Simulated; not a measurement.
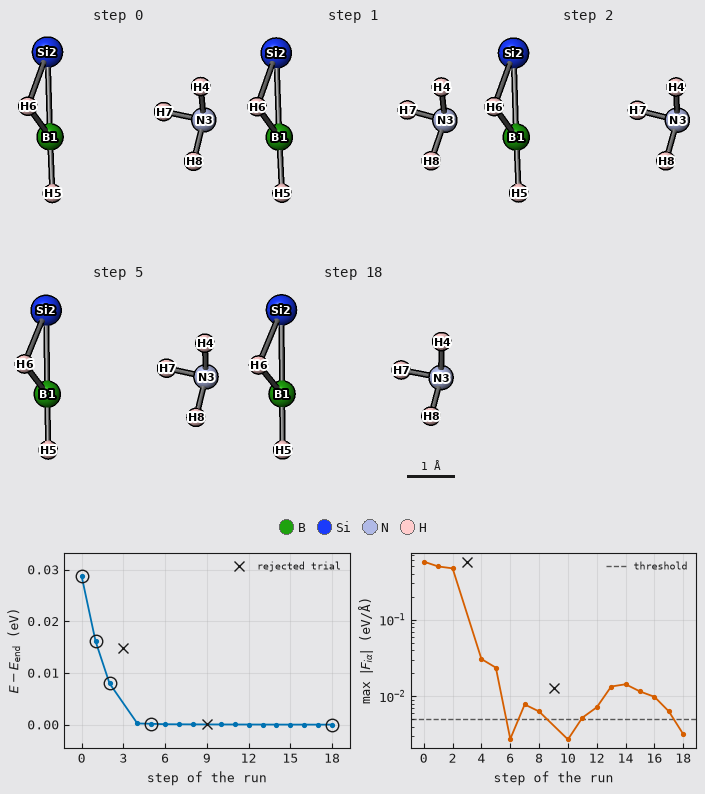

Frames of a relaxation of BSiNH5 (charge −1), marked on the history of the run. A ball-and-stick model, seen at a tilt.

Level of theory: RKS PBE0-D4/def2-TZVPD.

Input file:
```yaml
crystal:
  periodic: [false, false, false]
  atoms:
    - {symbol: B, position_ang: [-0.346294, 1.174252, -0.458203]}
    - {symbol: Si, position_ang: [1.275823, 1.952090, -0.166013]}
    - {symbol: N, position_ang: [1.042854, -1.849614, 0.708621]}
    - {symbol: H, position_ang: [1.481581, -1.617249, 1.609780]}
    - {symbol: H, position_ang: [-1.424237, 0.643691, -0.655818]}
    - {symbol: H, position_ang: [-0.201664, 1.713935, 0.755730]}
    - {symbol: H, position_ang: [0.976659, -0.920840, 0.235849]}
    - {symbol: H, position_ang: [0.064517, -2.060179, 0.949285]}
basis:
  gaussian: {orbitals: def2-TZVPD}
total_charge: -1
hamiltonian: {xc: pbe0, dispersion: d4}
relax: {f_tol: 0.005, max_steps: 200}
```

Command:
```bash
dft run in.yaml --threads 2 --pin off --events-out ev --progress --plain --max-ram 4352MiB
```

Question: What happens along the run?

Answer: H4 moves most after the best rigid fit: 0.14 Å. By element the largest moves are H 0.14 Å, B 0.07 Å, N 0.06 Å, Si 0.06 Å. Near-neighbour distances that change, for instance: Si2–H6 1.758 → 1.726 Å, B1–Si2 1.823 → 1.799 Å, B1–H5 1.218 → 1.198 Å, N3–H7 1.044 → 1.027 Å. After 16 accepted moves (18 points after the start) the energy has fallen by 0.029 eV. The largest force component goes from 0.58 to 0.0032 eV/Å. The line search rejected the trial steps at points 3, 9 of the run, counted from 0. The forces were under the threshold at step 6 (counted from 0), but the run went on from there. The run took 56 s on 2 threads of Arm Neoverse V1 (shared host). From step 0 to 1: H7 moves most (0.19 Å), energy −0.013 eV. From step 1 to 2: H7 moves most (0.11 Å), energy −0.008 eV. From step 2 to 5: Si2 moves most (0.07 Å), energy −0.008 eV. From step 5 to 18: H atoms move most (0.08 Å), energy 0.000 eV.

```tsv
step	E − E(0), eV	largest force component, eV/Å	note
0	0.0000	0.5767	
1	-0.0126	0.4990	
2	-0.0207	0.4711	
3	-0.0139	0.5686	rejected
4	-0.0284	0.0307	
5	-0.0285	0.0237	
6	-0.0286	0.0028	
7	-0.0286	0.0078	
8	-0.0286	0.0063	
9	-0.0286	0.0129	rejected
10	-0.0286	0.0027	
11	-0.0286	0.0053	
12	-0.0286	0.0072	
13	-0.0287	0.0134	
14	-0.0287	0.0144	
15	-0.0287	0.0116	
16	-0.0287	0.0098	
17	-0.0287	0.0063	
18	-0.0287	0.0032
```

Limits of the set-up: the start holds two separate molecules, 2.6 Å apart at their closest, whose relative position is a soft coordinate.
